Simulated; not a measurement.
System: ScSiS3, space group P4/mmm, 5 atoms in the cell.

Space group P4/mmm (No. 123). a = 3.691 Å, b = 3.691 Å, c = 7.637 Å, α = 90.00°, β = 90.00°, γ = 90.00°
```csv
atom,site,symmetry,x,y,z
Sc,1d,4/mmm,0.5000,0.5000,0.5000
Si,1b,4/mmm,0.0000,0.0000,0.5000
S,1a,4/mmm,0.0000,0.0000,0.0000
S,2h,4mm,0.5000,0.5000,0.8210
```

DFT PBE, scalar-relativistic, plane waves, PAW, no spin polarisation, 10×10×6 k mesh, 420 eV cutoff, Gaussian smearing of 0.1 eV.

Predict the main features of the band structure and density of states. The path is Γ–X–M–Γ–Z–R–A–Z|X–R|M–A.

A metal: 5 bands cross the Fermi level along this path. Bands cross the Fermi level on Γ–X, X–M, M–Γ, Z–R, R–A, A–Z, X–R and M–A, and not on Γ–Z. The density of states at the Fermi level is about 4.1 per eV and cell (mean within 0.25 eV), or 0.81 per atom. By projected weight, the states within 0.3 eV of the Fermi level are S (60 %), Si (20 %) and Sc (20 %).

The structure is an invented one, so it need not be a known or stable phase.

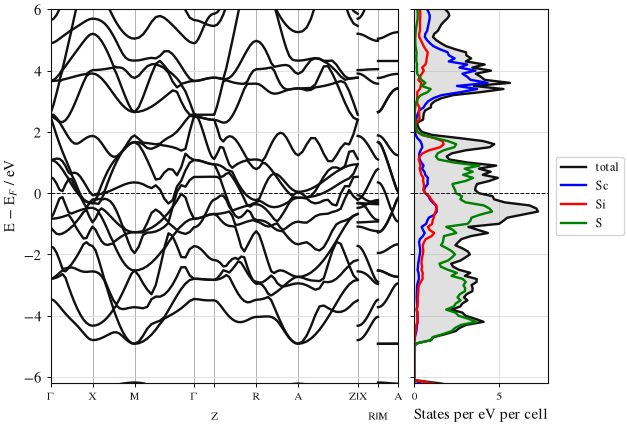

Band structure and density of states. Energies are counted from the Fermi level. The partial curves are projected on Löwdin-orthogonalised atomic shells.

Cost: the PBE single point behind this (5 atoms in its input) needed 95 s of wall time on one thread of Intel Xeon Platinum 8259CL (Skylake/Cascade Lake), with a peak memory of 0.6 GiB. Command: `dft run input.yaml --threads 1 --pin off --max-ram 2560MiB --backend cpu --events-out ev --progress --plain --runs-dir out`. The host was shared with other jobs. The program was a development build.
